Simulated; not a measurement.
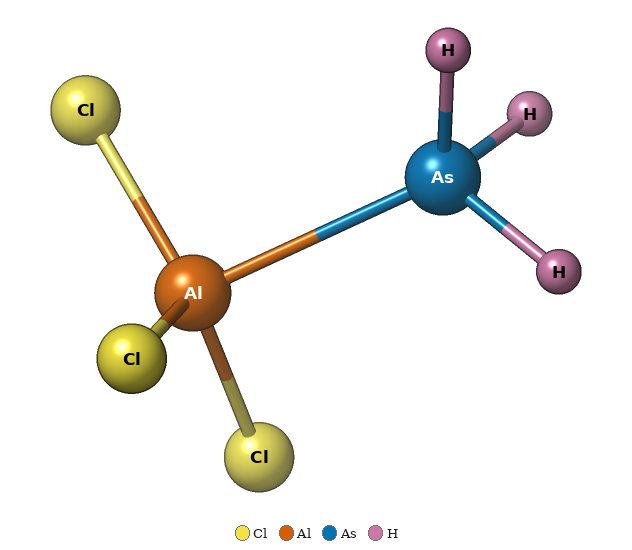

The structure as it stands in the input.

Input file:

```yaml
crystal:
  periodic: [false, false, false]
  atoms:
    - {symbol: Cl, position_ang: [-0.039856, -1.744242, 2.099364]}
    - {symbol: Al, position_ang: [0.442613, -1.362598, 0.087511]}
    - {symbol: Cl, position_ang: [2.477725, -1.118290, -0.386254]}
    - {symbol: Cl, position_ang: [-0.792094, -2.226333, -1.380611]}
    - {symbol: As, position_ang: [-0.337002, 1.089417, -0.083516]}
    - {symbol: H, position_ang: [-1.784003, 1.398353, 0.182815]}
    - {symbol: H, position_ang: [0.299450, 2.106020, 0.822933]}
    - {symbol: H, position_ang: [-0.174632, 1.800471, -1.398142]}
basis:
  gaussian: {orbitals: def2-SVP}
hamiltonian: {xc: {name: revPBE}}
md: {timestep: 1 fs, n_steps: 30, ensemble: nvt_langevin, temperature: 700, initial_velocities: maxwell_boltzmann, friction: 0.01, seed: 14}
```

Command:

```sh
dft run in.yaml --threads 4 --pin off --events-out ev --progress --plain --max-ram 10444MiB
```

Result (its end):

```
mean field -105026.05505910 eV, -3859.6363342051 hartree, gradient 3.8e-5 eV, S^2 0.000000; 1 other end points of the search recorded, 0 dependent functions left out
the calculation of the forces begins
reference -105026.05510536 eV, -3859.6363359051 hartree; 50, 50 occupied and 69, 69 virtual orbitals, 1315 factors
md step    30: t =    30.00 fs  T =   568.2 K  F+E_penalty+E_count = -105026.05505910 eV  E_kin = 0.587615 eV  (24 SCF iters)
Total energy: -105026.05510536 eV, -3859.6363359051 hartree
Atom 0 at    -0.079673    -1.740800     2.149093 Å, force     0.136028    -0.058343    -0.182809 eV/Å
Atom 1 at     0.424897    -1.337412     0.102020 Å, force     0.720695    -0.205079    -0.529121 eV/Å
Atom 2 at     2.518028    -0.998637    -0.567449 Å, force    -0.969145    -0.127972     0.464662 eV/Å
Atom 3 at    -0.772394    -2.276651    -1.468286 Å, force     0.253641     0.399480     0.570032 eV/Å
Atom 4 at    -0.457714     1.117108    -0.017450 Å, force    -0.178149    -1.279132    -0.231646 eV/Å
Atom 5 at    -1.916906     1.264950     0.316834 Å, force    -0.386996    -0.001772    -0.093398 eV/Å
Atom 6 at    -0.040234     2.400142     0.556026 Å, force     0.587547     0.905757     0.458042 eV/Å
Atom 7 at    -0.451439     1.454065    -1.474708 Å, force    -0.163622     0.367061    -0.455762 eV/Å
Dipole moment:    -0.437752     1.082964     0.030855 e Å
```

The calculation finished and met its thresholds.

Run time: the run behind this (8 atoms in its input) took 43 s of wall time on 4 threads of Arm Neoverse V1. The host was shared with other jobs. The program was a development build.
